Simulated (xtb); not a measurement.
**Property calculation of C$_{2}$H$_{6}$AlN**

System: C$_{2}$H$_{6}$AlN.
Method: GFN1-xTB (xtb 6.7.1).

The geometry was optimised with GFN2-xTB.

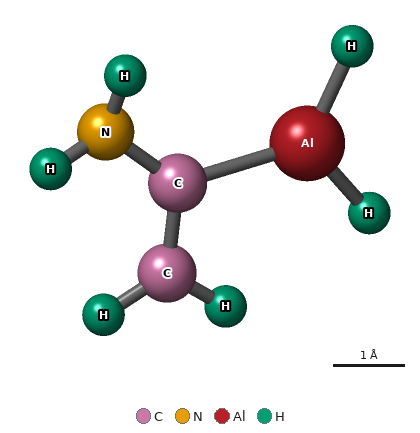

*The structure as given in the input (ball-and-stick view, seen at a tilt). Sticks mark near contacts.*

Bond lengths as drawn: Al–C 1.98 Å, Al–H 1.55 to 1.56 Å, C–C 1.35 Å, C–H 1.08 to 1.09 Å, C–N 1.38 Å and H–N 1.01 Å.

### Summary

```json
{"quantity": "outcome", "value": "converged"}
{"quantity": "electrons treated", "value": "22"}
{"quantity": "total energy", "value": "−11.895584 hartree"}
{"quantity": "dispersion energy", "value": "−0.002855 hartree"}
{"quantity": "basis functions", "value": "34"}
{"quantity": "HOMO", "value": "−10.47 eV"}
{"quantity": "LUMO", "value": "−6.02 eV"}
{"quantity": "dipole moment", "value": "2.36 D"}
{"quantity": "hardware", "value": "1 thread of Arm Neoverse V1, 24 GiB of memory available, shared host"}
{"quantity": "peak memory", "value": "0.072 GiB"}
```

### The input (coord)
```
$coord
     -2.259904575179     -0.306815933594     -1.123366592045  c
      0.087645497660     -0.564461193426     -0.174440618564  c
      1.507151070695     -2.739290298474     -0.452173667100  n
      0.826981946659      2.566663816989      1.749980877710  al
     -3.227519940032     -1.709162793418     -2.249529978755  h
     -3.295361107906      1.414271031670     -0.702978118361  h
      3.388883653814     -2.559293885103     -0.225860066415  h
      0.987098441198     -3.945275716687     -1.839761765891  h
      3.416605936062      3.157505587115      3.023656285707  h
     -1.274147839529      4.589086510086      1.999953849475  h
$end
```

### File detailed.inp
```
$chrg 0
$spin 0
$end
```

Run as:
```bash
xtb coord --wbo -I detailed.inp --gfn 1 --fod -P 1 > coord.out 2> xtb.err
```

### Output
```
* xtb version 6.7.1
   ID    Z sym.   atoms
    1    6 c      1, 2
    2    7 n      3
    3   13 al     4
    4    1 h      5-10

           -------------------------------------------------
          |                Calculation Setup                |
           -------------------------------------------------

          program call               : xtb coord --wbo -I detailed.inp --gfn 1 --fod -P 1
          coordinate file            : coord
          omp threads                :                     1

           -------------------------------------------------
          |                 G F N 1 - x T B                 |
           -------------------------------------------------

      * Hamiltonian:
        H0-scaling (s, p, d)           1.850000    2.250000    2.000000
        zeta-weighting                 0.000000
      * Dispersion:
        s8                             2.400000
        a1                             0.630000
        a2                             5.000000
        s9                             0.000000
      * Repulsion:
        kExp                           1.500000
        rExp                           1.000000
      * Coulomb:
        alpha                          2.000000
        third order                    atomic
        anisotropic                    false
      * Halogen bond correction:
        rad-scale                      1.300000
        damping                        0.440000

          ...................................................
          :                      SETUP                      :
          :.................................................:
          :  # basis functions                  34          :
          :  # atomic orbitals                  33          :
          :  # shells                           21          :
          :  # electrons                        22          :
          :  # halogen bonds                     0          :
          :  max. iterations                   250          :
          :  Hamiltonian                  GFN1-xTB          :
          :  restarted?                      false          :
          :  GBSA solvation                  false          :
          :  PC potential                    false          :
          :  electronic temp.         5000.0000000     K    :
          :  accuracy                    1.0000000          :
          :  -> integral cutoff          0.2500000E+02      :
          :  -> integral neglect         0.1000000E-07      :
          :  -> SCF convergence          0.1000000E-05 Eh   :
          :  -> wf. convergence          0.2000000E-04 e    :
          :  Broyden damping             0.4000000          :
          :  net charge                          0          :
          :  unpaired electrons                  0          :
          ...................................................

 iter      E             dE          RMSdq      gap      omega  full diag
   1    -11.9784705 -0.119785E+02  0.739E+00    3.82       0.0  T
   2    -12.0341230 -0.556525E-01  0.456E+00    4.39       1.0  T
   3    -12.0301909  0.393208E-02  0.170E+00    4.52       1.0  T
   4    -12.0406994 -0.105084E-01  0.285E-01    4.48       1.0  T
   5    -12.0410089 -0.309513E-03  0.391E-02    4.45       1.0  T
   6    -12.0410192 -0.103617E-04  0.683E-03    4.45       4.6  T
   7    -12.0410194 -0.119452E-06  0.279E-03    4.45      11.3  T
   8    -12.0410194 -0.146125E-07  0.288E-04    4.45     109.7  T
   9    -12.0410194 -0.105494E-09  0.703E-05    4.45     449.8  T
  10    -12.0410194 -0.821032E-11  0.182E-05    4.45    1735.4  T

   *** convergence criteria satisfied after 10 iterations ***

         #    Occupation            Energy/Eh            Energy/eV
      -------------------------------------------------------------
         1        2.0000           -0.7650357             -20.8177
       ...           ...                  ...                  ...
         5        2.0000           -0.5362361             -14.5917
         6        2.0000           -0.5120906             -13.9347
         7        2.0000           -0.4970827             -13.5263
         8        2.0000           -0.4755217             -12.9396
         9        1.9997           -0.4422033             -12.0330
        10        1.9977           -0.4103626             -11.1665
        11        1.9886           -0.3849477             -10.4750 (HOMO)
        12        0.0113           -0.2212574              -6.0207 (LUMO)
        13        0.0027           -0.1984414              -5.3999
        14        0.0000           -0.1317017              -3.5838
        15        0.0000           -0.1155623              -3.1446
        16        0.0000           -0.1103645              -3.0032
       ...           ...                  ...                  ...
        33                          1.0844913              29.5105
      -------------------------------------------------------------
                  HL-Gap            0.1636903 Eh            4.4542 eV
             Fermi-level           -0.3031704 Eh           -8.2497 eV

 SCC (total)                   0 d,  0 h,  0 min,  0.007 sec
 SCC setup                      ...        0 min,  0.000 sec (  1.096%)
 Dispersion                     ...        0 min,  0.000 sec (  0.497%)
 classical contributions        ...        0 min,  0.000 sec (  0.119%)
 integral evaluation            ...        0 min,  0.001 sec ( 22.088%)
 iterations                     ...        0 min,  0.002 sec ( 34.784%)
 molecular gradient             ...        0 min,  0.003 sec ( 39.341%)
 printout                       ...        0 min,  0.000 sec (  1.896%)

         :::::::::::::::::::::::::::::::::::::::::::::::::::::
         ::                     SUMMARY                     ::
         :::::::::::::::::::::::::::::::::::::::::::::::::::::
         :: total energy             -11.895584236712 Eh    ::
         :: gradient norm              0.023288377486 Eh/a0 ::
         :: HOMO-LUMO gap              4.454239806503 eV    ::
         ::.................................................::
         :: SCC energy               -12.041019368276 Eh    ::
         :: -> electrostatic           0.018956727463 Eh    ::
         :: repulsion energy           0.148289736049 Eh    ::
         :: dispersion energy         -0.002854604486 Eh    ::
         :: halogen bond corr.         0.000000000000 Eh    ::
         :: add. restraining           0.000000000000 Eh    ::
         :: total charge              -0.000000000716 e     ::
         :::::::::::::::::::::::::::::::::::::::::::::::::::::

           -------------------------------------------------
          |                Property Printout                |
           -------------------------------------------------

    * Orbital Energies and Occupations

         #    Occupation            Energy/Eh            Energy/eV
      -------------------------------------------------------------
         1        2.0000           -0.7650357             -20.8177
         2        2.0000           -0.6228499             -16.9486
         3        2.0000           -0.5798997             -15.7799
         4        2.0000           -0.5692112             -15.4890
         5        2.0000           -0.5362361             -14.5917
         6        2.0000           -0.5120906             -13.9347
         7        2.0000           -0.4970827             -13.5263
         8        2.0000           -0.4755217             -12.9396
         9        1.9997           -0.4422033             -12.0330
        10        1.9977           -0.4103626             -11.1665
        11        1.9886           -0.3849477             -10.4750 (HOMO)
        12        0.0113           -0.2212574              -6.0207 (LUMO)
        13        0.0027           -0.1984414              -5.3999
        14        0.0000           -0.1317017              -3.5838
        15        0.0000           -0.1155623              -3.1446
        16        0.0000           -0.1103645              -3.0032
        17        0.0000           -0.0982322              -2.6730
        18        0.0000           -0.0655372              -1.7834
        19        0.0000           -0.0499691              -1.3597
        20        0.0000           -0.0401190              -1.0917
        21                         -0.0334277              -0.9096
        22                         -0.0047504              -0.1293
       ...                                ...                  ...
        33                          1.0844913              29.5105
      -------------------------------------------------------------
                  HL-Gap            0.1636903 Eh            4.4542 eV
             Fermi-level           -0.3031704 Eh           -8.2497 eV

  Mulliken/CM5 charges         n(s)   n(p)   n(d)
     1     -0.14982 -0.23838   1.028  3.122  0.000
     2      0.03227  0.11104   1.087  2.881  0.000
     3     -0.42147 -0.86772   1.420  4.001  0.000
     4      0.33954  0.14200   1.329  1.104  0.228
     5      0.02438  0.07958   0.976  0.000  0.000
     6      0.03470  0.09332   0.965  0.000  0.000
     7      0.20782  0.39863   0.792  0.000  0.000
     8      0.21252  0.40139   0.787  0.000  0.000
     9     -0.14797 -0.06901   1.148  0.000  0.000
    10     -0.13197 -0.05085   1.132  0.000  0.000

NFOD :     0.0280

 Loewdin FODpop      n(s)   n(p)   n(d)
     1      0.0095   0.000  0.009  0.000
     2      0.0068   0.000  0.007  0.000
     3      0.0058   0.000  0.006  0.000
     4      0.0042   0.001  0.002  0.002
     5      0.0002   0.000  0.000  0.000
     6      0.0001   0.000  0.000  0.000
     7      0.0002   0.000  0.000  0.000
     8      0.0002   0.000  0.000  0.000
     9      0.0007   0.001  0.000  0.000
    10      0.0005   0.000  0.000  0.000

Wiberg/Mayer (AO) data.
largest (>0.10) Wiberg bond orders for each atom

 ---------------------------------------------------------------------------
     #   Z sym  total        # sym  WBO       # sym  WBO       # sym  WBO
 ---------------------------------------------------------------------------
     1   6      3.956 --     2      1.732     5      0.967     6      0.930
                             4      0.165     3      0.137
     2   6      3.863 --     1      1.732     3      1.111     4      0.875
     3   7      3.169 --     2      1.111     7      0.928     8      0.928
                             1      0.137
     4  13      2.865 --     2      0.875    10      0.852     9      0.836
                             1      0.165
     5   1      0.998 --     1      0.967
     6   1      1.009 --     1      0.930
     7   1      0.964 --     3      0.928
     8   1      0.958 --     3      0.928
     9   1      0.978 --     4      0.836
    10   1      0.981 --     4      0.852
 ---------------------------------------------------------------------------

Topologies differ in total number of bonds
Writing topology from bond orders to xtbtopo.mol

 dipole moment from electron density (au)
     X       Y       Z
   0.5335  -0.5450  -0.5313  total (Debye):    2.363

 cube_pthr     :   0.050
 cube_step     :   0.400
 cube_boundoffset     :   3.000
 non-zero P (%):   0.000   nmat:       0
 Grid Boundaries (x y z) :
   6.4166059360620000        7.5890865100860001        6.0236562857070002
  -6.2953611079060003       -6.9452757166870001       -5.2495299787549996
 Total # of points       34336
 writing fod.cub
 N    (numint) :  0.000
cpu  time for cube

           -------------------------------------------------
          | TOTAL ENERGY              -11.895584236712 Eh   |
          | GRADIENT NORM               0.023288377486 Eh/α |
          | HOMO-LUMO GAP               4.454239806503 eV   |
           -------------------------------------------------

------------------------------------------------------------------------
------------------------------------------------------------------------
 total:
 *  cpu-time:     0 d,  0 h,  0 min,  0.032 sec
 * ratio c/w:     1.000 speedup
 SCF:
 *  cpu-time:     0 d,  0 h,  0 min,  0.007 sec
 * ratio c/w:     1.000 speedup
```

### File fod
```
0.00952758
    0.00679814
    0.00579676
    0.00419699
    0.00015809
    0.00007117
    0.00018767
    0.00015262
    0.00067425
    0.00047201
```

### Standard error
```
normal termination of xtb
```

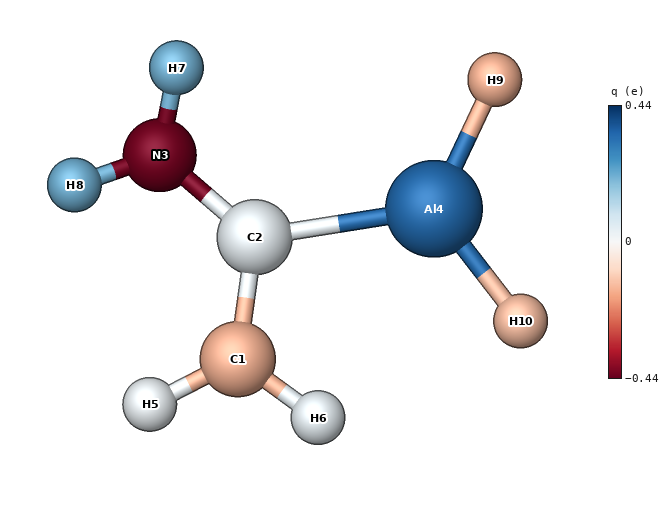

*Mulliken charges, as the colour of each atom (ball-and-stick view, seen on its broad side; atoms are numbered from 1 in the order of the input).*

By element: C −0.15 to +0.03, N −0.42, Al +0.34 and H −0.15 to +0.21 e.
